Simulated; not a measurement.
C2H4Si2: nudged elastic band

C2H4Si2, SMILES [SiH3]C1=[Si]=C1, computed with RKS revPBE/cc-pVDZ.

It belongs to a series of runs on one base structure; here: band between the two ends. Figures and captions count atoms from 1; the log counts them from 0 in places.

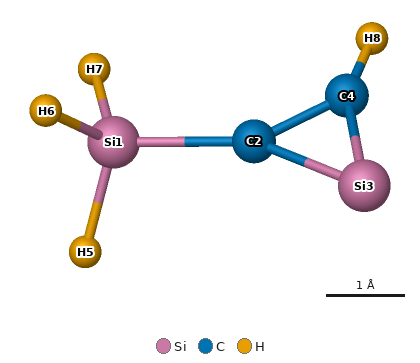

The structure as given in the input (ball-and-stick view, seen at a tilt; atoms are numbered from 1 in the order of the input). Bond lengths as drawn: C–C 1.36 Å, C–H 1.10 Å, C–Si 1.86 to 1.89 Å and H–Si 1.51 Å.

Results in brief:

```json
{"quantity": "outcome", "value": "converged"}
{"quantity": "highest image above the start", "value": "0.019 eV"}
{"quantity": "highest image above the end", "value": "0.019 eV"}
{"quantity": "hardware", "value": "1 thread of Arm Neoverse V1, 24 GiB of memory available, shared host"}
{"quantity": "wall time", "value": "1.8 min"}
{"quantity": "peak memory", "value": "0.12 GiB"}
```

Remarks:

Whether the highest image is a saddle point, and of what order, was not checked.

Input:
```yaml
crystal:
  periodic: [false, false, false]
  atoms:
    - { symbol: Si, position_ang: [0.595199, 0.990323, 0.492473] }
    - { symbol: C, position_ang: [-0.157765, -0.383614, -0.557604] }
    - { symbol: Si, position_ang: [-0.450342, -1.274929, -2.20281] }
    - { symbol: C, position_ang: [-0.955383, -1.483409, -0.427909] }
    - { symbol: H, position_ang: [2.098795, 0.914365, 0.373849] }
    - { symbol: H, position_ang: [0.131657, 2.320787, -0.051026] }
    - { symbol: H, position_ang: [0.205736, 0.884745, 1.950856] }
    - { symbol: H, position_ang: [-1.467898, -1.968279, 0.422161] }
basis:
  gaussian: { orbitals: cc-pVDZ }
hamiltonian:
  xc: revpbe
neb:
  order_check: false
  images: 7
  f_tol: 0.05
  max_iterations: 60
  final_atoms:
    - { symbol: Si, position_ang: [0.53403594, 1.01009907, 0.52166789] }
    - { symbol: C, position_ang: [-0.50246282, -0.27016587, -0.3970875] }
    - { symbol: Si, position_ang: [-1.95018923, -0.78032448, -1.50643082] }
    - { symbol: C, position_ang: [-0.55065734, -1.61637249, -0.61668642] }
    - { symbol: H, position_ang: [1.69135811, 0.38818411, 1.27213399] }
    - { symbol: H, position_ang: [1.06915617, 2.0035311, -0.48206632] }
    - { symbol: H, position_ang: [-0.35775035, 1.73774666, 1.4993165] }
    - { symbol: H, position_ang: [0.06650855, -2.47270909, -0.29085732] }
  initial_path:
    images:
      - { positions_ang: [[0.595199, 0.990323, 0.492473], [-0.157765, -0.383614, -0.557604], [-0.450342, -1.274929, -2.20281], [-0.955383, -1.483409, -0.427909], [2.098795, 0.914365, 0.373849], [0.131657, 2.320787, -0.051026], [0.205736, 0.884745, 1.950856], [-1.467898, -1.968279, 0.422161]] }
      - { positions_ang: [[0.57651243, 0.99462371, 0.49477503], [-0.20497068, -0.35076327, -0.55927758], [-0.65434597, -1.1866638, -2.17934696], [-0.88453167, -1.50107281, -0.43344309], [2.02878953, 0.79653316, 0.5033103], [0.27753969, 2.29546767, -0.1144731], [0.09309746, 1.00033278, 1.89022021], [-1.2320918, -2.04846845, 0.39822518]] }
      - { positions_ang: [[0.55782586, 0.99892441, 0.49707707], [-0.25217637, -0.31791254, -0.56095116], [-0.85834993, -1.09839859, -2.15588391], [-0.81368034, -1.51873661, -0.43897718], [1.95878407, 0.67870131, 0.6327716], [0.42342237, 2.27014835, -0.17792021], [-0.01954108, 1.11592056, 1.82958443], [-0.99628559, -2.12865789, 0.37428937]] }
      - { positions_ang: [[0.5391393, 1.00322512, 0.4993791], [-0.29938205, -0.28506181, -0.56262474], [-1.0623539, -1.01013339, -2.13242087], [-0.742829, -1.53640042, -0.44451127], [1.8887786, 0.56086947, 0.7622329], [0.56930506, 2.24482902, -0.24136731], [-0.13217962, 1.23150834, 1.76894864], [-0.76047939, -2.20884734, 0.35035355]] }
      - { positions_ang: [[0.52045273, 1.00752583, 0.50168113], [-0.34658773, -0.25221108, -0.56429832], [-1.26635786, -0.92186818, -2.10895783], [-0.67197767, -1.55406422, -0.45004535], [1.81877314, 0.44303763, 0.8916942], [0.71518774, 2.2195097, -0.30481442], [-0.24481816, 1.34709612, 1.70831286], [-0.52467318, -2.28903679, 0.32641773]] }
      - { positions_ang: [[0.52384853, 1.00816914, 0.50667782], [-0.38555651, -0.25669977, -0.52249561], [-1.4373157, -0.88648226, -1.95832607], [-0.64164759, -1.56964129, -0.49170562], [1.78691938, 0.42932425, 0.98680414], [0.80367985, 2.16551505, -0.34912739], [-0.27305121, 1.44475875, 1.65606377], [-0.37687775, -2.33495486, 0.17209897]] }
      - { positions_ang: [[0.52724433, 1.00881245, 0.51167451], [-0.42452528, -0.26118847, -0.48069291], [-1.60827355, -0.85109633, -1.80769432], [-0.61131751, -1.58521836, -0.53336589], [1.75506562, 0.41561087, 1.08191409], [0.89217195, 2.1115204, -0.39344037], [-0.30128426, 1.54242139, 1.60381468], [-0.22908232, -2.38087294, 0.01778021]] }
      - { positions_ang: [[0.53064013, 1.00945576, 0.5166712], [-0.46349405, -0.26567717, -0.43889021], [-1.77923139, -0.81571041, -1.65706257], [-0.58098743, -1.60079542, -0.57502615], [1.72321187, 0.40189749, 1.17702404], [0.98066406, 2.05752575, -0.43775334], [-0.32951731, 1.64008403, 1.55156559], [-0.08128689, -2.42679102, -0.13653855]] }
      - { positions_ang: [[0.53403594, 1.01009907, 0.52166789], [-0.50246282, -0.27016587, -0.3970875], [-1.95018923, -0.78032448, -1.50643082], [-0.55065734, -1.61637249, -0.61668642], [1.69135811, 0.38818411, 1.27213399], [1.06915617, 2.0035311, -0.48206632], [-0.35775035, 1.73774666, 1.4993165], [0.06650855, -2.47270909, -0.29085732]] }
```

Launched with:
```bash
dft run input.yaml --threads 1 --pin off --max-ram 2048MiB --backend cpu --events-out ev --progress --plain --runs-dir out
```

What the program printed:
```
Engine: dft, aarch64-unknown-linux-gnu
Functional definition: revPBE
  parameter kappa = 1.245
  parameter beta = 0.06672455060314922
  exchange = pbe_x(kappa = kappa, mu = beta*pi^2/3)
  correlation = pbe_c(beta = beta)
1068 factors; their error is unknown
mean field evaluation 1: about -17879.3238 eV, gradient 5.4e1 eV
mean field evaluation 2: about -17821.9149 eV, gradient 1.3e2 eV
mean field evaluation 4: about -17887.7665 eV, gradient 9.9e0 eV
mean field evaluation 8: about -17888.1226 eV, gradient 2.0e-1 eV
mean field evaluation 16: about -17888.0953 eV, gradient 1.2e-4 eV
mean field -17888.09528357 eV, -657.3753766847 hartree, gradient 3.1e-5 eV, S^2 0.000000; 0 other end points of the search recorded, 0 dependent functions left out
the calculation of the forces begins
reference -17888.09533123 eV, -657.3753784361 hartree; 22, 22 occupied and 62, 62 virtual orbitals, 1068 factors
1068 factors; their error is unknown
mean field evaluation 32: about -17888.0953 eV, gradient 6.1e-4 eV
mean field -17888.09528134 eV, -657.3753766027 hartree, gradient 1.4e-5 eV, S^2 0.000000; 0 other end points of the search recorded, 0 dependent functions left out
[... from here on the field's lines of each further geometry are left out, up to the last ...]
NEB iter   1: max|band force component| = 2.218e0 eV/Å  barrier→ = 0.3421 eV  barrier← = 0.3421 eV  Δτ_max = 0.1337 Å  (248 SCF iters)
NEB iter   2: max|band force component| = 1.058e0 eV/Å  barrier→ = 0.0574 eV  barrier← = 0.0574 eV  Δτ_max = 0.0477 Å  (211 SCF iters)
NEB iter   3: max|band force component| = 2.172e-1 eV/Å  barrier→ = 0.0235 eV  barrier← = 0.0235 eV  CI = image 4  Δτ_max = 0.0248 Å  (208 SCF iters)
NEB iter   4: max|band force component| = 5.210e-2 eV/Å  barrier→ = 0.0195 eV  barrier← = 0.0195 eV  CI = image 4  Δτ_max = 0.0073 Å  (211 SCF iters)
the calculation of the forces begins
reference -17888.09274825 eV, -657.3752835134 hartree; 22, 22 occupied and 62, 62 virtual orbitals, 1068 factors
1068 factors; their error is unknown
mean field evaluation 480: about -17888.0758 eV, gradient 1.7e-5 eV
mean field -17888.07579681 eV, -657.3746605597 hartree, gradient 1.7e-5 eV, S^2 0.000000; 1 other end points of the search recorded, 0 dependent functions left out
the calculation of the forces begins
reference -17888.07584300 eV, -657.3746622570 hartree; 22, 22 occupied and 62, 62 virtual orbitals, 1068 factors
NEB iter   5: max|band force component| = 1.818e-2 eV/Å  barrier→ = 0.0195 eV  barrier← = 0.0195 eV  CI = image 4  Δτ_max = 0.0000 Å  (393 SCF iters)
```

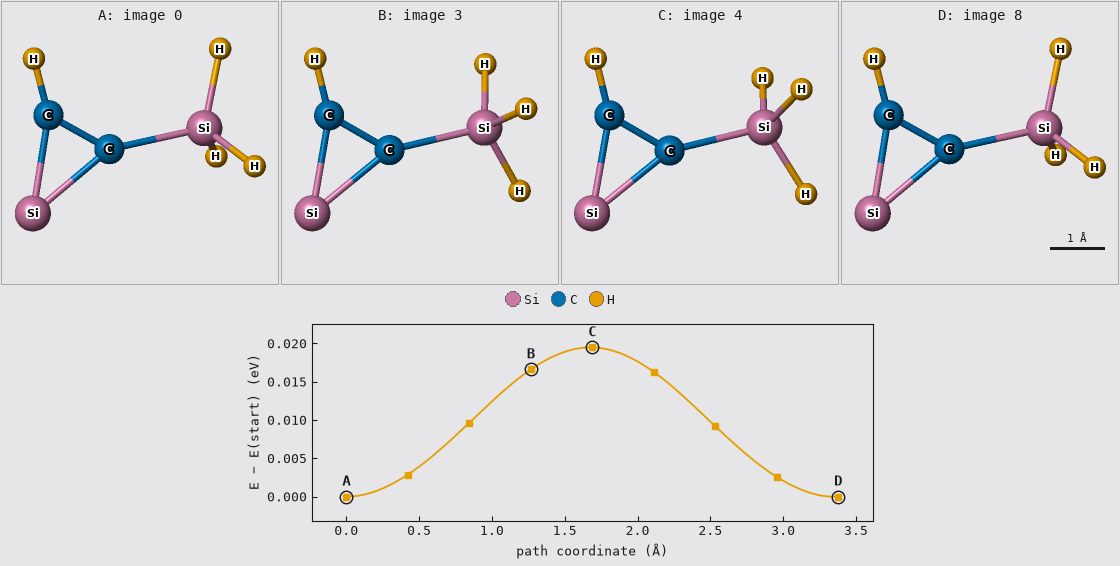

Images of the last band (counted from 0; ball-and-stick, seen at an oblique angle) above the energy along the path; the line is a cubic interpolation that uses the forces. The highest image is number 4, 0.019 eV above the start and 0.019 eV above the end (the climbing image); start and end have the same energy. The path is 3.38 Å long. The band converged in 5 iterations.

```
Total energy: -17888.07584300 eV, -657.3746622570 hartree
Atom 0 at     0.547138     1.024488     0.474244 Å, force     0.000788     0.002353     0.001153 eV/Å
Atom 1 at    -0.331299    -0.281779    -0.571162 Å, force    -0.002819    -0.008633     0.002433 eV/Å
Atom 2 at    -1.196477    -0.936628    -2.120286 Å, force     0.002868     0.008340    -0.000697 eV/Å
Atom 3 at    -0.726181    -1.583966    -0.445495 Å, force    -0.000642    -0.005630     0.003568 eV/Å
Atom 4 at     1.921247     0.523021     0.857245 Å, force    -0.000746     0.000427    -0.001169 eV/Å
Atom 5 at     0.688665     2.319466    -0.285897 Å, force    -0.000854    -0.001905    -0.001683 eV/Å
Atom 6 at    -0.248471     1.275960     1.735223 Å, force     0.000129     0.000679    -0.001355 eV/Å
Atom 7 at    -0.654622    -2.340573     0.356119 Å, force     0.001276     0.004369    -0.002249 eV/Å
Dipole moment:     0.047176    -0.052656     0.157917 e Å
this run last wrote the band of iteration 5 to [file]
```

The last band as extended XYZ (Å, eV, eV/Å):
```
8
Properties=species:S:1:pos:R:3:forces:R:3 image=0 energy=-17888.09528
Si    0.5952    0.9903    0.4925    0.0044   0.0025   0.0008
C    -0.1578   -0.3836   -0.5576    0.0004   0.0007  -0.0007
Si   -0.4503   -1.2749   -2.2028   -0.0002   0.0008   0.0066
C    -0.9554   -1.4834   -0.4279   -0.0064  -0.0074  -0.0006
H     2.0988    0.9144    0.3738   -0.0033  -0.0009  -0.0002
H     0.1317    2.3208   -0.0510   -0.0011  -0.0040   0.0015
H     0.2057    0.8847    1.9509   -0.0005   0.0006  -0.0016
H    -1.4679   -1.9683    0.4222    0.0068   0.0076  -0.0056
8
Properties=species:S:1:pos:R:3:forces:R:3 image=1 energy=-17888.09240
Si    0.5757    1.0043    0.4868    0.0011   0.0015   0.0022
C    -0.2034   -0.3520   -0.5677   -0.0030  -0.0072  -0.0056
Si   -0.6200   -1.1715   -2.2231    0.0062  -0.0007   0.0050
C    -0.8984   -1.5177   -0.4203    0.0000   0.0008   0.0029
H     2.0719    0.7945    0.4815   -0.0009   0.0039  -0.0033
H     0.2703    2.3512   -0.1217   -0.0032  -0.0016   0.0024
H     0.0776    0.9772    1.9153    0.0046  -0.0033   0.0001
H    -1.2738   -2.0861    0.4492   -0.0047   0.0065  -0.0036
8
Properties=species:S:1:pos:R:3:forces:R:3 image=2 energy=-17888.08563
Si    0.5608    1.0154    0.4805    0.0033   0.0027   0.0041
C    -0.2487   -0.3239   -0.5748   -0.0061  -0.0091  -0.0092
Si   -0.8063   -1.0813   -2.2174    0.0086  -0.0008   0.0066
C    -0.8401   -1.5452   -0.4199    0.0055  -0.0004   0.0066
H     2.0319    0.6880    0.5969   -0.0018   0.0053  -0.0052
H     0.4113    2.3626   -0.1822   -0.0054  -0.0027   0.0034
H    -0.0411    1.0719    1.8673    0.0063  -0.0058  -0.0006
H    -1.0678   -2.1874    0.4496   -0.0104   0.0108  -0.0057
8
Properties=species:S:1:pos:R:3:forces:R:3 image=3 energy=-17888.07867
Si    0.5519    1.0222    0.4757    0.0035   0.0016   0.0059
C    -0.2918   -0.3006   -0.5759   -0.0059  -0.0119  -0.0121
Si   -1.0022   -1.0024   -2.1828    0.0083   0.0031   0.0003
C    -0.7818   -1.5676   -0.4285    0.0025   0.0035   0.0149
H     1.9818    0.5974    0.7222   -0.0017   0.0045  -0.0052
H     0.5509    2.3518   -0.2370   -0.0043  -0.0030   0.0027
H    -0.1496    1.1713    1.8074    0.0040  -0.0044  -0.0017
H    -0.8592   -2.2721    0.4188   -0.0063   0.0065  -0.0048
8
Properties=species:S:1:pos:R:3:forces:R:3 image=4 energy=-17888.07580
Si    0.5471    1.0245    0.4742    0.0008   0.0024   0.0012
C    -0.3313   -0.2818   -0.5712   -0.0028  -0.0086   0.0024
Si   -1.1965   -0.9366   -2.1203    0.0029   0.0083  -0.0007
C    -0.7262   -1.5840   -0.4455   -0.0006  -0.0056   0.0036
H     1.9212    0.5230    0.8572   -0.0007   0.0004  -0.0012
H     0.6887    2.3195   -0.2859   -0.0009  -0.0019  -0.0017
H    -0.2485    1.2760    1.7352    0.0001   0.0007  -0.0014
H    -0.6546   -2.3406    0.3561    0.0013   0.0044  -0.0022
8
Properties=species:S:1:pos:R:3:forces:R:3 image=5 energy=-17888.07899
Si    0.5463    1.0229    0.4787    0.0019   0.0032   0.0035
C    -0.3799   -0.2688   -0.5419   -0.0030  -0.0179  -0.0044
Si   -1.4104   -0.8651   -2.0120   -0.0047   0.0084   0.0053
C    -0.6763   -1.6011   -0.4742    0.0060   0.0052   0.0103
H     1.8670    0.4680    0.9641   -0.0046   0.0013   0.0031
H     0.7997    2.2669   -0.3362    0.0030  -0.0051  -0.0010
H    -0.3008    1.3851    1.6774   -0.0023   0.0022  -0.0063
H    -0.4457   -2.4079    0.2443    0.0037   0.0026  -0.0104
8
Properties=species:S:1:pos:R:3:forces:R:3 image=6 energy=-17888.08609
Si    0.5457    1.0191    0.4885    0.0014   0.0034   0.0027
C    -0.4232   -0.2635   -0.5010   -0.0051  -0.0170  -0.0048
Si   -1.6146   -0.8096   -1.8667   -0.0036   0.0059   0.0110
C    -0.6303   -1.6136   -0.5134    0.0069   0.0035   0.0046
H     1.8136    0.4315    1.0682   -0.0049   0.0006   0.0050
H     0.8970    2.1963   -0.3875    0.0042  -0.0055  -0.0005
H    -0.3352    1.4970    1.6198   -0.0021   0.0039  -0.0067
H    -0.2530   -2.4572    0.0920    0.0032   0.0052  -0.0114
8
Properties=species:S:1:pos:R:3:forces:R:3 image=7 energy=-17888.09270
Si    0.5414    1.0144    0.5037    0.0001   0.0021   0.0011
C    -0.4646   -0.2640   -0.4514   -0.0020  -0.0128  -0.0035
Si   -1.7962   -0.7801   -1.6948   -0.0014   0.0034   0.0080
C    -0.5878   -1.6193   -0.5621    0.0031   0.0024   0.0020
H     1.7558    0.4053    1.1698   -0.0029   0.0008   0.0036
H     0.9849    2.1078   -0.4374    0.0028  -0.0033   0.0002
H    -0.3530    1.6154    1.5626   -0.0010   0.0031  -0.0039
H    -0.0806   -2.4797   -0.0904    0.0014   0.0044  -0.0075
8
Properties=species:S:1:pos:R:3:forces:R:3 image=8 energy=-17888.09528
Si    0.5340    1.0101    0.5217   -0.0020   0.0029  -0.0001
C    -0.5025   -0.2702   -0.3971   -0.0002  -0.0014  -0.0022
Si   -1.9502   -0.7803   -1.5064    0.0079  -0.0024   0.0051
C    -0.5507   -1.6164   -0.6167   -0.0025  -0.0038  -0.0002
H     1.6914    0.3882    1.2721    0.0008  -0.0001  -0.0004
H     1.0692    2.0035   -0.4821   -0.0018  -0.0030   0.0034
H    -0.3578    1.7377    1.4993    0.0021  -0.0014  -0.0031
H     0.0665   -2.4727   -0.2909   -0.0042   0.0092  -0.0026
```
